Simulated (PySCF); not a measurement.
**Geometry relaxation, with input and output: GeAsH5**

System: GeAsH5, SMILES [GeH3][AsH2].
Method: PBE0-D3(BJ)/def2-SVP geometry optimisation, gas phase (PySCF 2.14.0).

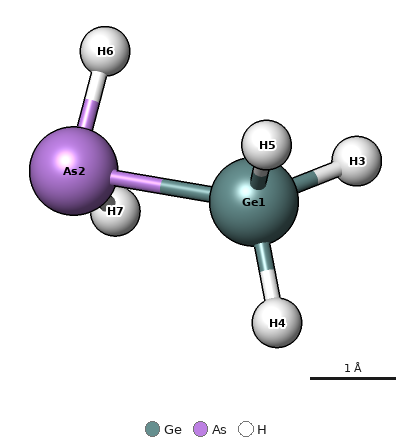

**Figure 1.** The input geometry (ball-and-stick view, seen at a tilt; atoms are numbered from 1 in the order of the input). Sticks mark near contacts.

Results in brief

| quantity | value |
| --- | --- |
| outcome | converged |
| total energy | −4314.806432 hartree |
| dipole moment | 0.50 D |
| point group | Cs |
| hardware | 1 CPU thread, shared host |
| wall time | 16 s |
| peak memory | 0.42 GiB |

Input file
```
{"job": {"xc": "PBE0", "basis": "def2-SVP", "d3": "d3bj", "grid": 2, "kind": "geom", "shake": 0.01}, "charge": 0, "multiplicity": 1}
Ge    -0.785275    -0.122726     0.051494
As     1.324478     0.248533    -0.928448
H     -0.878736    -0.268915     1.535259
H     -1.475473    -1.316031    -0.490476
H     -1.778120     1.016057    -0.241238
H      1.686176     1.250887     0.138489
H      1.937570    -0.841809    -0.087928
```

The first line tells a small driver script what to run in PySCF; the rest is the geometry in Å.

Command:
```bash
OMP_NUM_THREADS=1 python <driver script> task.json out
```

Output
```
step   0  E = -4314.80054754  max force = 0.020505
step   1  E = -4314.80622680  max force = 0.004891
step   2  E = -4314.80642809  max force = 0.000493
step   3  E = -4314.80643212  max force = 0.000145
optimisation converged
```

Trajectory as extended XYZ (Å, eV, eV/Å), 4 frames, from step=0 to step=3
```
7
Properties=species:S:1:pos:R:3:forces:R:3 step=0 energy=-117411.70330
Ge   -0.7853   -0.1227    0.0515   -0.8519   0.8021   0.0649
As    1.3245    0.2485   -0.9284    0.4350   0.1103  -0.4576
H    -0.8787   -0.2689    1.5353    0.3180  -0.0911   0.9586
H    -1.4755   -1.3160   -0.4905   -0.2950  -1.0544  -0.6024
H    -1.7781    1.0161   -0.2412    0.1474   0.2480  -0.1937
H     1.6862    1.2509    0.1385    0.0676   0.3394   0.1484
H     1.9376   -0.8418   -0.0879    0.1788  -0.3543   0.0818
7
Properties=species:S:1:pos:R:3:forces:R:3 step=1 energy=-117411.85784
Ge   -0.8747   -0.1194    0.0532   -0.1028  -0.1138   0.1379
As    1.3240    0.2373   -0.9221    0.0548  -0.0076   0.1990
H    -0.8167   -0.2776    1.5994   -0.0238   0.0238  -0.2515
H    -1.4858   -1.4053   -0.5670    0.0832   0.1852   0.0859
H    -1.7777    1.0866   -0.2997    0.0820  -0.1014   0.0220
H     1.6800    1.2830    0.1428   -0.0267  -0.0931  -0.1087
H     1.9400   -0.8935   -0.0874   -0.0666   0.1069  -0.0846
7
Properties=species:S:1:pos:R:3:forces:R:3 step=2 energy=-117411.86332
Ge   -0.8734   -0.1214    0.0575    0.0077  -0.0251   0.0127
As    1.3217    0.2372   -0.9179   -0.0254  -0.0012   0.0008
H    -0.8232   -0.2787    1.5888   -0.0006   0.0007  -0.0043
H    -1.4802   -1.3949   -0.5607    0.0073   0.0074  -0.0016
H    -1.7687    1.0784   -0.2971   -0.0066   0.0184  -0.0104
H     1.6798    1.2783    0.1378    0.0072   0.0134   0.0019
H     1.9329   -0.8878   -0.0891    0.0104  -0.0136   0.0010
7
Properties=species:S:1:pos:R:3:forces:R:3 step=3 energy=-117411.86343
Ge   -0.8741   -0.1219    0.0591    0.0006   0.0012   0.0039
As    1.3199    0.2365   -0.9169   -0.0074  -0.0015   0.0050
H    -0.8253   -0.2792    1.5899   -0.0020   0.0003   0.0029
H    -1.4795   -1.3944   -0.5609    0.0010  -0.0017  -0.0037
H    -1.7681    1.0797   -0.2981    0.0032   0.0010  -0.0026
H     1.6815    1.2796    0.1364    0.0022   0.0014  -0.0028
H     1.9347   -0.8892   -0.0903    0.0025  -0.0007  -0.0026
```

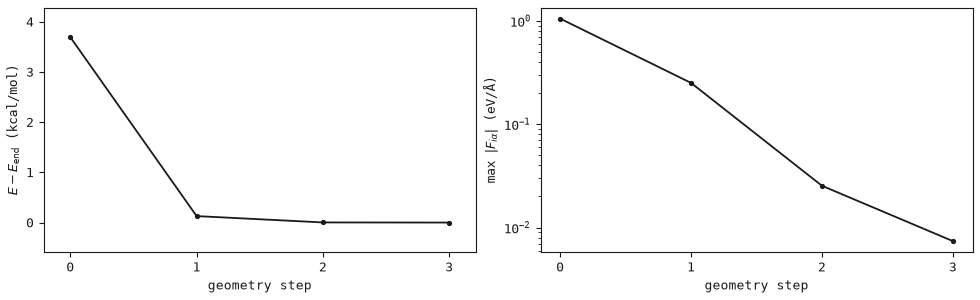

**Figure 2.** Progress of the relaxation, step by step (steps are counted from 0).

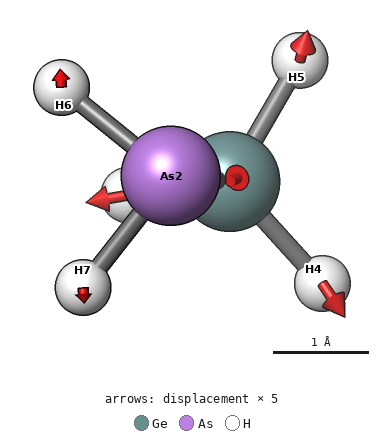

**Figure 3.** The starting structure with the displacements as red arrows, magnified 5 times (ball-and-stick view, seen at a tilt). The two geometries are laid on each other by the best rigid fit. Over 3 geometry steps the energy falls by 3.69 kcal/mol. The largest force component goes from 1.1 to 0.0074 eV/Å. The atom that moves furthest after the best rigid fit is H3 (0.094 Å). Largest moves by element: H 0.094 Å, Ge 0.085 Å, As 0.015 Å. Among the contacts that change: Ge1–As2 2.356 → 2.428 Å, Ge1–H4 1.481 → 1.540 Å, Ge1–H3 1.494 → 1.540 Å, As2–H6 1.508 → 1.526 Å. Among the angles that change: H3–Ge1–H5 102.8° → 109.2°, As2–Ge1–H3 119.0° → 112.7°, As2–Ge1–H4 113.1° → 108.4°. (Atoms are counted from 1 in the order of the input.)

Hardware: one thread of Arm Neoverse V1. The machine was shared with other jobs.
